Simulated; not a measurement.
# Frequency calculation, with input and output: COS

COS, computed with MP2/6-31G*, RHF.

The geometry was optimised with MP2/6-31G*. Figures and captions count atoms from 1; the log counts them from 0 in places.

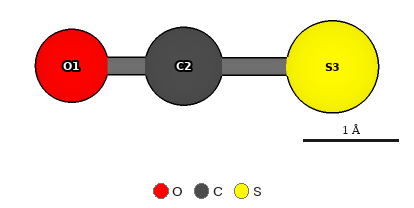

The structure as given in the input (ball-and-stick view, seen on its broad side; atoms are numbered from 1 in the order of the input).

Input
```yaml
crystal:
  periodic: [false, false, false]
  atoms:
    - symbol: O
      position_ang: [0.937332, 0.695795, 0.591837]
    - symbol: C
      position_ang: [0.092424, 0.068602, 0.058355]
    - symbol: S
      position_ang: [-1.029746, -0.764397, -0.650192]
basis:
  gaussian:
    orbitals: "6-31G*"
correlation:
  method: mp2
phonons:
  temperatures: {t_min: 298.15, t_max: 298.15, t_step: 1}
```

Machine: 1 thread of Arm Neoverse V1, 24 GiB of memory available, shared host.

Run as:
```bash
dft run input.yaml --threads 1 --pin off --max-ram 3480MiB --events-out events.jsonl --progress --plain --runs-dir runs
```

The program's output
```
Functional definition: HF
  name "HF"
  exchange = exact_x
  correlation = 0
these checks for a lower state are left out or cut short: cluster_reference
466 factors; integrals over basis functions are off by at most 2.4e-4 eV
mean field evaluation 1: about -13882.8076 eV, gradient 3.1e1 eV
mean field evaluation 2: about -13882.8121 eV, gradient 3.1e1 eV
mean field evaluation 4: about -13884.7405 eV, gradient 2.5e0 eV
mean field evaluation 8: about -13884.7639 eV, gradient 4.1e-4 eV
mean field -13884.76394352 eV, -510.2556634932 hartree, gradient 2.4e-6 eV, S^2 0.000000; 0 other end points of the search recorded, 0 dependent functions left out
7 core orbitals not correlated: weight in the atoms' cores, before any rotation towards them, 1.000 or more for the frozen orbitals, at most 0.000 for the correlated occupied ones
reference -13884.76394352 eV, -510.2556634932 hartree; 8, 8 occupied and 34, 34 virtual orbitals, 466 factors
second order -11.69729892 eV of doubles, -0.00000000 eV of singles
the calculation of the forces begins
these checks for a lower state are left out or cut short: starts, cluster_reference, orbital_swaps, neighbouring_geometries, increment
466 factors; integrals over basis functions are off by at most 2.4e-4 eV
mean field evaluation 16: about -13884.7638 eV, gradient 1.6e-1 eV
mean field -13884.76391961 eV, -510.2556626145 hartree, gradient 2.5e-6 eV, S^2 0.000000; 0 other end points of the search recorded, 0 dependent functions left out
[... from here on the field's lines of each further geometry are left out, up to the last ...]
7 core orbitals not correlated: weight in the atoms' cores, before any rotation towards them, 1.000 or more for the frozen orbitals, at most 0.000 for the correlated occupied ones
reference -13884.76444695 eV, -510.2556819942 hartree; 8, 8 occupied and 34, 34 virtual orbitals, 466 factors
second order -11.69663587 eV of doubles, -0.00000000 eV of singles
the calculation of the forces begins
these checks for a lower state are left out or cut short: starts, cluster_reference, orbital_swaps, neighbouring_geometries, increment
466 factors; integrals over basis functions are off by at most 2.3e-4 eV
mean field -13884.76314972 eV, -510.2556343218 hartree, gradient 5.8e-7 eV, S^2 0.000000; 0 other end points of the search recorded, 0 dependent functions left out
7 core orbitals not correlated: weight in the atoms' cores, before any rotation towards them, 1.000 or more for the frozen orbitals, at most 0.000 for the correlated occupied ones
reference -13884.76314972 eV, -510.2556343218 hartree; 8, 8 occupied and 34, 34 virtual orbitals, 466 factors
second order -11.69793264 eV of doubles, -0.00000000 eV of singles
the calculation of the forces begins
Total energy: -13896.46124243 eV, -510.6855312997 hartree
Atom 0 at     0.937332     0.695795     0.591837 Å, force     0.000113     0.000061     0.000070 eV/Å
Atom 1 at     0.092424     0.068602     0.058355 Å, force    -0.000386    -0.000246    -0.000242 eV/Å
Atom 2 at    -1.029746    -0.764397    -0.650192 Å, force     0.000274     0.000186     0.000172 eV/Å
Dipole moment:    -0.074952    -0.055639    -0.047325 e Å
Vibrations: 495.95 495.95 898.08 2108.80 cm⁻¹, zero-point energy 0.247893 eV
Checks for a lower state left out: cluster_reference
```

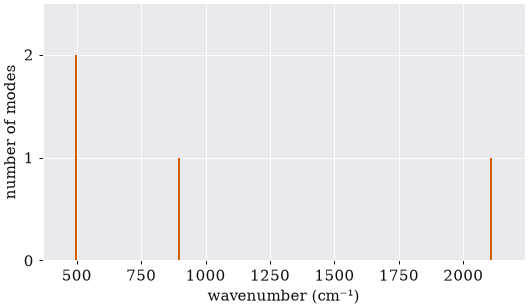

Harmonic vibrational wavenumbers from the force constants; neighbouring modes closer than 7 cm⁻¹ are counted in one stick. 4 modes from 496 to 2109 cm⁻¹, none imaginary.

Summary

```csv
quantity,value
outcome,converged
total energy,−510.685531 hartree
SCF energy,−510.255663 hartree
MP2 energy,−510.685531 hartree
correlation energy,−0.429868 hartree
basis functions,49
largest force,0.001 eV/Å
SCF solution under orbital rotations,stable
zero-point energy,0.009110 hartree
"wavenumbers, lowest and highest",496 and 2109 cm⁻¹
wall time,10 s
peak memory,0.096 GiB
```
